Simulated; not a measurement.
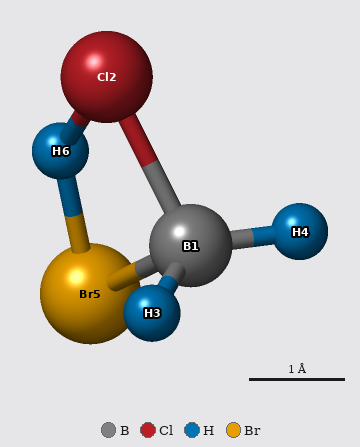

*The input geometry (ball-and-stick view, seen at a tilt; atoms are numbered from 1 in the order of the input).*

Bond lengths as drawn: Br–H 1.69 Å, B–Br 2.18 Å, B–Cl 1.99 Å, B–H 1.19 Å and Cl–H 1.56 Å.

**Run report: BH3BrCl, molecular dynamics (part 1 of 3)**

The run: molecular dynamics of BH3BrCl. Method and program: RKS BHLYP/def2-SVP.

It belongs to a series of runs on one base structure; here: dynamics from the highest image of the converged band. Figures and captions count atoms from 1; the log counts them from 0 in places.

### Output
```
Engine: dft, x86_64-unknown-linux-gnu
Functional definition: BHLYP
  parameter a = 0.5
  exchange = (1 - a)*b88_x + a*exact_x
  correlation = lyp_c
831 factors; integrals over basis functions are off by at most 2.7e-4 eV
mean field evaluation 1: about -83279.6963 eV, gradient 1.1e1 eV
mean field evaluation 2: about -83280.0427 eV, gradient 5.9e0 eV
mean field evaluation 4: about -83280.1519 eV, gradient 4.0e-1 eV
mean field evaluation 8: about -83280.1937 eV, gradient 5.4e-3 eV
mean field -83280.19367885 eV, -3060.4906683551 hartree, gradient 3.4e-5 eV, S^2 0.000000; 0 other end points of the search recorded, 0 dependent functions left out
the calculation of the forces begins
reference -83280.19382253 eV, -3060.4906736351 hartree; 30, 30 occupied and 49, 49 virtual orbitals, 831 factors
md step     0: t =     0.00 fs  T =   300.0 K  F+E_penalty+E_count = -83280.19367885 eV  E_kin = 0.155112 eV  conserved = -83280.03856685 eV  (25 SCF iters)
these checks for a lower state are left out or cut short: starts, cluster_reference, orbital_swaps, neighbouring_geometries, increment
831 factors; integrals over basis functions are off by at most 2.8e-4 eV
mean field evaluation 16: about -83280.1474 eV, gradient 8.0e-1 eV
mean field -83280.19013218 eV, -3060.4905380173 hartree, gradient 1.7e-5 eV, S^2 0.000000; 0 other end points of the search recorded, 0 dependent functions left out
the calculation of the forces begins
reference -83280.19027599 eV, -3060.4905433023 hartree; 30, 30 occupied and 49, 49 virtual orbitals, 831 factors
md step     1: t =     0.50 fs  T =   293.3 K  F+E_penalty+E_count = -83280.19013218 eV  E_kin = 0.151646 eV  conserved = -83280.03848590 eV  (32 SCF iters)
[... from here on the SCF iterations and repeated set-up lines of each step are left out, up to the last step ...]
md step     2: t =     1.00 fs  T =   274.6 K  F+E_penalty+E_count = -83280.18033043 eV  E_kin = 0.141997 eV  conserved = -83280.03833329 eV  (32 SCF iters)
md step     3: t =     1.50 fs  T =   248.4 K  F+E_penalty+E_count = -83280.16657222 eV  E_kin = 0.128419 eV  conserved = -83280.03815332 eV  (25 SCF iters)
md step     4: t =     2.00 fs  T =   219.8 K  F+E_penalty+E_count = -83280.15163529 eV  E_kin = 0.113650 eV  conserved = -83280.03798565 eV  (25 SCF iters)
md step     5: t =     2.50 fs  T =   194.0 K  F+E_penalty+E_count = -83280.13814516 eV  E_kin = 0.100286 eV  conserved = -83280.03785888 eV  (24 SCF iters)
md step     6: t =     3.00 fs  T =   174.7 K  F+E_penalty+E_count = -83280.12810442 eV  E_kin = 0.090314 eV  conserved = -83280.03779005 eV  (24 SCF iters)
md step     7: t =     3.50 fs  T =   164.1 K  F+E_penalty+E_count = -83280.12260819 eV  E_kin = 0.084823 eV  conserved = -83280.03778560 eV  (24 SCF iters)
md step     8: t =     4.00 fs  T =   162.3 K  F+E_penalty+E_count = -83280.12173420 eV  E_kin = 0.083892 eV  conserved = -83280.03784218 eV  (24 SCF iters)
md step     9: t =     4.50 fs  T =   167.6 K  F+E_penalty+E_count = -83280.12458765 eV  E_kin = 0.086638 eV  conserved = -83280.03794955 eV  (24 SCF iters)
md step    10: t =     5.00 fs  T =   176.8 K  F+E_penalty+E_count = -83280.12947746 eV  E_kin = 0.091389 eV  conserved = -83280.03808889 eV  (24 SCF iters)
md step    11: t =     5.50 fs  T =   185.7 K  F+E_penalty+E_count = -83280.13422691 eV  E_kin = 0.095993 eV  conserved = -83280.03823398 eV  (25 SCF iters)
md step    12: t =     6.00 fs  T =   190.0 K  F+E_penalty+E_count = -83280.13661290 eV  E_kin = 0.098263 eV  conserved = -83280.03835017 eV  (25 SCF iters)
md step    13: t =     6.50 fs  T =   186.7 K  F+E_penalty+E_count = -83280.13491909 eV  E_kin = 0.096519 eV  conserved = -83280.03839983 eV  (24 SCF iters)
md step    14: t =     7.00 fs  T =   174.4 K  F+E_penalty+E_count = -83280.12851799 eV  E_kin = 0.090165 eV  conserved = -83280.03835274 eV  (25 SCF iters)
md step    15: t =     7.50 fs  T =   154.9 K  F+E_penalty+E_count = -83280.11830968 eV  E_kin = 0.080106 eV  conserved = -83280.03820358 eV  (25 SCF iters)
md step    16: t =     8.00 fs  T =   133.0 K  F+E_penalty+E_count = -83280.10676579 eV  E_kin = 0.068781 eV  conserved = -83280.03798528 eV  (24 SCF iters)
md step    17: t =     8.50 fs  T =   115.3 K  F+E_penalty+E_count = -83280.09737638 eV  E_kin = 0.059606 eV  conserved = -83280.03777005 eV  (24 SCF iters)
md step    18: t =     9.00 fs  T =   108.1 K  F+E_penalty+E_count = -83280.09352004 eV  E_kin = 0.055875 eV  conserved = -83280.03764478 eV  (24 SCF iters)
md step    19: t =     9.50 fs  T =   115.0 K  F+E_penalty+E_count = -83280.09714009 eV  E_kin = 0.059471 eV  conserved = -83280.03766870 eV  (27 SCF iters)
md step    20: t =    10.00 fs  T =   135.4 K  F+E_penalty+E_count = -83280.10785430 eV  E_kin = 0.070015 eV  conserved = -83280.03783970 eV  (24 SCF iters)
md step    21: t =    10.50 fs  T =   164.2 K  F+E_penalty+E_count = -83280.12299397 eV  E_kin = 0.084901 eV  conserved = -83280.03809337 eV  (24 SCF iters)
md step    22: t =    11.00 fs  T =   193.9 K  F+E_penalty+E_count = -83280.13858000 eV  E_kin = 0.100243 eV  conserved = -83280.03833713 eV  (24 SCF iters)
md step    23: t =    11.50 fs  T =   217.1 K  F+E_penalty+E_count = -83280.15073591 eV  E_kin = 0.112242 eV  conserved = -83280.03849431 eV  (24 SCF iters)
md step    24: t =    12.00 fs  T =   228.9 K  F+E_penalty+E_count = -83280.15688203 eV  E_kin = 0.118351 eV  conserved = -83280.03853121 eV  (24 SCF iters)
md step    25: t =    12.50 fs  T =   227.9 K  F+E_penalty+E_count = -83280.15629145 eV  E_kin = 0.117833 eV  conserved = -83280.03845832 eV  (24 SCF iters)
md step    26: t =    13.00 fs  T =   215.9 K  F+E_penalty+E_count = -83280.14996785 eV  E_kin = 0.111654 eV  conserved = -83280.03831425 eV  (24 SCF iters)
md step    27: t =    13.50 fs  T =   197.1 K  F+E_penalty+E_count = -83280.14007203 eV  E_kin = 0.101926 eV  conserved = -83280.03814608 eV  (24 SCF iters)
md step    28: t =    14.00 fs  T =   176.4 K  F+E_penalty+E_count = -83280.12919380 eV  E_kin = 0.091199 eV  conserved = -83280.03799473 eV  (24 SCF iters)
md step    29: t =    14.50 fs  T =   158.2 K  F+E_penalty+E_count = -83280.11970058 eV  E_kin = 0.081813 eV  conserved = -83280.03788803 eV  (24 SCF iters)
md step    30: t =    15.00 fs  T =   145.9 K  F+E_penalty+E_count = -83280.11328188 eV  E_kin = 0.075442 eV  conserved = -83280.03783969 eV  (24 SCF iters)
md step    31: t =    15.50 fs  T =   140.9 K  F+E_penalty+E_count = -83280.11071461 eV  E_kin = 0.072863 eV  conserved = -83280.03785138 eV  (24 SCF iters)
md step    32: t =    16.00 fs  T =   142.9 K  F+E_penalty+E_count = -83280.11181938 eV  E_kin = 0.073902 eV  conserved = -83280.03791723 eV  (24 SCF iters)
md step    33: t =    16.50 fs  T =   150.0 K  F+E_penalty+E_count = -83280.11555617 eV  E_kin = 0.077531 eV  conserved = -83280.03802501 eV  (24 SCF iters)
md step    34: t =    17.00 fs  T =   158.7 K  F+E_penalty+E_count = -83280.12022916 eV  E_kin = 0.082072 eV  conserved = -83280.03815666 eV  (24 SCF iters)
md step    35: t =    17.50 fs  T =   165.4 K  F+E_penalty+E_count = -83280.12379083 eV  E_kin = 0.085504 eV  conserved = -83280.03828672 eV  (24 SCF iters)
md step    36: t =    18.00 fs  T =   166.1 K  F+E_penalty+E_count = -83280.12425656 eV  E_kin = 0.085873 eV  conserved = -83280.03838354 eV  (25 SCF iters)
md step    37: t =    18.50 fs  T =   158.2 K  F+E_penalty+E_count = -83280.12021489 eV  E_kin = 0.081802 eV  conserved = -83280.03841246 eV  (25 SCF iters)
md step    38: t =    19.00 fs  T =   141.2 K  F+E_penalty+E_count = -83280.11136058 eV  E_kin = 0.073013 eV  conserved = -83280.03834734 eV  (25 SCF iters)
md step    39: t =    19.50 fs  T =   117.4 K  F+E_penalty+E_count = -83280.09887184 eV  E_kin = 0.060685 eV  conserved = -83280.03818661 eV  (25 SCF iters)
md step    40: t =    20.00 fs  T =    91.7 K  F+E_penalty+E_count = -83280.08538770 eV  E_kin = 0.047420 eV  conserved = -83280.03796764 eV  (25 SCF iters)
md step    41: t =    20.50 fs  T =    70.8 K  F+E_penalty+E_count = -83280.07439528 eV  E_kin = 0.036632 eV  conserved = -83280.03776358 eV  (25 SCF iters)
md step    42: t =    21.00 fs  T =    60.8 K  F+E_penalty+E_count = -83280.06909255 eV  E_kin = 0.031436 eV  conserved = -83280.03765628 eV  (26 SCF iters)
md step    43: t =    21.50 fs  T =    64.7 K  F+E_penalty+E_count = -83280.07114733 eV  E_kin = 0.033453 eV  conserved = -83280.03769395 eV  (24 SCF iters)
md step    44: t =    22.00 fs  T =    81.5 K  F+E_penalty+E_count = -83280.07997855 eV  E_kin = 0.042117 eV  conserved = -83280.03786107 eV  (24 SCF iters)
md step    45: t =    22.50 fs  T =   106.2 K  F+E_penalty+E_count = -83280.09299433 eV  E_kin = 0.054909 eV  conserved = -83280.03808533 eV  (25 SCF iters)
md step    46: t =    23.00 fs  T =   132.3 K  F+E_penalty+E_count = -83280.10669058 eV  E_kin = 0.068415 eV  conserved = -83280.03827548 eV  (25 SCF iters)
md step    47: t =    23.50 fs  T =   154.1 K  F+E_penalty+E_count = -83280.11803976 eV  E_kin = 0.079673 eV  conserved = -83280.03836661 eV  (25 SCF iters)
md step    48: t =    24.00 fs  T =   168.6 K  F+E_penalty+E_count = -83280.12550287 eV  E_kin = 0.087160 eV  conserved = -83280.03834326 eV  (25 SCF iters)
md step    49: t =    24.50 fs  T =   176.1 K  F+E_penalty+E_count = -83280.12930360 eV  E_kin = 0.091070 eV  conserved = -83280.03823399 eV  (25 SCF iters)
md step    50: t =    25.00 fs  T =   179.7 K  F+E_penalty+E_count = -83280.13102239 eV  E_kin = 0.092932 eV  conserved = -83280.03809032 eV  (25 SCF iters)
md step    51: t =    25.50 fs  T =   183.5 K  F+E_penalty+E_count = -83280.13283201 eV  E_kin = 0.094871 eV  conserved = -83280.03796079 eV  (32 SCF iters)
md step    52: t =    26.00 fs  T =   191.2 K  F+E_penalty+E_count = -83280.13674611 eV  E_kin = 0.098870 eV  conserved = -83280.03787654 eV  (32 SCF iters)
md step    53: t =    26.50 fs  T =   205.5 K  F+E_penalty+E_count = -83280.14411632 eV  E_kin = 0.106268 eV  conserved = -83280.03784856 eV  (32 SCF iters)
md step    54: t =    27.00 fs  T =   227.4 K  F+E_penalty+E_count = -83280.15543752 eV  E_kin = 0.117564 eV  conserved = -83280.03787398 eV  (32 SCF iters)
md step    55: t =    27.50 fs  T =   256.1 K  F+E_penalty+E_count = -83280.17038167 eV  E_kin = 0.132438 eV  conserved = -83280.03794364 eV  (32 SCF iters)
md step    56: t =    28.00 fs  T =   289.9 K  F+E_penalty+E_count = -83280.18793741 eV  E_kin = 0.149889 eV  conserved = -83280.03804837 eV  (31 SCF iters)
md step    57: t =    28.50 fs  T =   325.7 K  F+E_penalty+E_count = -83280.20656341 eV  E_kin = 0.168382 eV  conserved = -83280.03818132 eV  (31 SCF iters)
md step    58: t =    29.00 fs  T =   359.7 K  F+E_penalty+E_count = -83280.22433256 eV  E_kin = 0.186001 eV  conserved = -83280.03833179 eV  (31 SCF iters)
md step    59: t =    29.50 fs  T =   388.1 K  F+E_penalty+E_count = -83280.23912490 eV  E_kin = 0.200643 eV  conserved = -83280.03848148 eV  (31 SCF iters)
md step    60: t =    30.00 fs  T =   406.8 K  F+E_penalty+E_count = -83280.24894045 eV  E_kin = 0.210341 eV  conserved = -83280.03859986 eV  (30 SCF iters)
md step    61: t =    30.50 fs  T =   413.4 K  F+E_penalty+E_count = -83280.25238207 eV  E_kin = 0.213736 eV  conserved = -83280.03864576 eV  (27 SCF iters)
md step    62: t =    31.00 fs  T =   407.5 K  F+E_penalty+E_count = -83280.24926590 eV  E_kin = 0.210687 eV  conserved = -83280.03857915 eV  (30 SCF iters)
md step    63: t =    31.50 fs  T =   392.2 K  F+E_penalty+E_count = -83280.24117863 eV  E_kin = 0.202797 eV  conserved = -83280.03838180 eV  (29 SCF iters)
md step    64: t =    32.00 fs  T =   374.4 K  F+E_penalty+E_count = -83280.23167824 eV  E_kin = 0.193600 eV  conserved = -83280.03807862 eV  (30 SCF iters)
md step    65: t =    32.50 fs  T =   363.8 K  F+E_penalty+E_count = -83280.22582791 eV  E_kin = 0.188080 eV  conserved = -83280.03774784 eV  (30 SCF iters)
md step    66: t =    33.00 fs  T =   370.3 K  F+E_penalty+E_count = -83280.22894983 eV  E_kin = 0.191447 eV  conserved = -83280.03750332 eV  (30 SCF iters)
md step    67: t =    33.50 fs  T =   401.2 K  F+E_penalty+E_count = -83280.24488963 eV  E_kin = 0.207441 eV  conserved = -83280.03744883 eV  (29 SCF iters)
md step    68: t =    34.00 fs  T =   458.1 K  F+E_penalty+E_count = -83280.27448303 eV  E_kin = 0.236859 eV  conserved = -83280.03762398 eV  (30 SCF iters)
md step    69: t =    34.50 fs  T =   535.8 K  F+E_penalty+E_count = -83280.31500378 eV  E_kin = 0.277025 eV  conserved = -83280.03797867 eV  (29 SCF iters)
md step    70: t =    35.00 fs  T =   623.9 K  F+E_penalty+E_count = -83280.36095635 eV  E_kin = 0.322562 eV  conserved = -83280.03839466 eV  (29 SCF iters)
md step    71: t =    35.50 fs  T =   710.1 K  F+E_penalty+E_count = -83280.40587841 eV  E_kin = 0.367135 eV  conserved = -83280.03874330 eV  (29 SCF iters)
md step    72: t =    36.00 fs  T =   784.0 K  F+E_penalty+E_count = -83280.44430291 eV  E_kin = 0.405362 eV  conserved = -83280.03894105 eV  (30 SCF iters)
md step    73: t =    36.50 fs  T =   839.6 K  F+E_penalty+E_count = -83280.47305666 eV  E_kin = 0.434085 eV  conserved = -83280.03897140 eV  (30 SCF iters)
md step    74: t =    37.00 fs  T =   875.5 K  F+E_penalty+E_count = -83280.49155496 eV  E_kin = 0.452684 eV  conserved = -83280.03887096 eV  (30 SCF iters)
md step    75: t =    37.50 fs  T =   894.7 K  F+E_penalty+E_count = -83280.50128927 eV  E_kin = 0.462593 eV  conserved = -83280.03869606 eV  (29 SCF iters)
md step    76: t =    38.00 fs  T =   902.2 K  F+E_penalty+E_count = -83280.50498311 eV  E_kin = 0.466488 eV  conserved = -83280.03849560 eV  (30 SCF iters)
md step    77: t =    38.50 fs  T =   904.2 K  F+E_penalty+E_count = -83280.50582626 eV  E_kin = 0.467525 eV  conserved = -83280.03830080 eV  (30 SCF iters)
md step    78: t =    39.00 fs  T =   906.8 K  F+E_penalty+E_count = -83280.50696150 eV  E_kin = 0.468833 eV  conserved = -83280.03812842 eV  (29 SCF iters)
md step    79: t =    39.50 fs  T =   915.2 K  F+E_penalty+E_count = -83280.51118872 eV  E_kin = 0.473199 eV  conserved = -83280.03799016 eV  (30 SCF iters)
md step    80: t =    40.00 fs  T =   933.9 K  F+E_penalty+E_count = -83280.52076189 eV  E_kin = 0.482864 eV  conserved = -83280.03789836 eV  (26 SCF iters)
md step    81: t =    40.50 fs  T =   965.7 K  F+E_penalty+E_count = -83280.53718624 eV  E_kin = 0.499319 eV  conserved = -83280.03786713 eV  (30 SCF iters)
md step    82: t =    41.00 fs  T =  1011.7 K  F+E_penalty+E_count = -83280.56099835 eV  E_kin = 0.523089 eV  conserved = -83280.03790946 eV  (30 SCF iters)
md step    83: t =    41.50 fs  T =  1070.6 K  F+E_penalty+E_count = -83280.59157770 eV  E_kin = 0.553547 eV  conserved = -83280.03803055 eV  (29 SCF iters)
md step    84: t =    42.00 fs  T =  1138.9 K  F+E_penalty+E_count = -83280.62709055 eV  E_kin = 0.588851 eV  conserved = -83280.03823939 eV  (30 SCF iters)
md step    85: t =    42.50 fs  T =  1210.9 K  F+E_penalty+E_count = -83280.66454169 eV  E_kin = 0.626059 eV  conserved = -83280.03848271 eV  (30 SCF iters)
md step    86: t =    43.00 fs  T =  1279.4 K  F+E_penalty+E_count = -83280.70021499 eV  E_kin = 0.661476 eV  conserved = -83280.03873897 eV  (30 SCF iters)
md step    87: t =    43.50 fs  T =  1336.9 K  F+E_penalty+E_count = -83280.73018719 eV  E_kin = 0.691229 eV  conserved = -83280.03895847 eV  (30 SCF iters)
md step    88: t =    44.00 fs  T =  1377.1 K  F+E_penalty+E_count = -83280.75110162 eV  E_kin = 0.712016 eV  conserved = -83280.03908539 eV  (29 SCF iters)
md step    89: t =    44.50 fs  T =  1396.3 K  F+E_penalty+E_count = -83280.76100952 eV  E_kin = 0.721941 eV  conserved = -83280.03906802 eV  (30 SCF iters)
md step    90: t =    45.00 fs  T =  1394.9 K  F+E_penalty+E_count = -83280.76012169 eV  E_kin = 0.721241 eV  conserved = -83280.03888023 eV  (29 SCF iters)
md step    91: t =    45.50 fs  T =  1378.3 K  F+E_penalty+E_count = -83280.75117057 eV  E_kin = 0.712620 eV  conserved = -83280.03855068 eV  (30 SCF iters)
md step    92: t =    46.00 fs  T =  1355.4 K  F+E_penalty+E_count = -83280.73897226 eV  E_kin = 0.700801 eV  conserved = -83280.03817137 eV  (30 SCF iters)
md step    93: t =    46.50 fs  T =  1336.6 K  F+E_penalty+E_count = -83280.72898163 eV  E_kin = 0.691086 eV  conserved = -83280.03789534 eV  (29 SCF iters)
md step    94: t =    47.00 fs  T =  1329.2 K  F+E_penalty+E_count = -83280.72511435 eV  E_kin = 0.687264 eV  conserved = -83280.03785081 eV  (29 SCF iters)
md step    95: t =    47.50 fs  T =  1334.3 K  F+E_penalty+E_count = -83280.72794649 eV  E_kin = 0.689889 eV  conserved = -83280.03805790 eV  (29 SCF iters)
md step    96: t =    48.00 fs  T =  1346.2 K  F+E_penalty+E_count = -83280.73445609 eV  E_kin = 0.696046 eV  conserved = -83280.03841041 eV  (29 SCF iters)
```

The BHLYP/def2-SVP dynamics run behind this (6 atoms in its input) needed 7.8 min of wall time on one thread of AMD EPYC 7B13 (Zen 3), with a peak memory of 0.2 GiB. Launch command: `dft run input.yaml --threads 1 --pin off --max-ram 2048MiB --backend cpu --events-out ev --progress --plain --runs-dir out`. The host was shared with other jobs. The program was a development build.
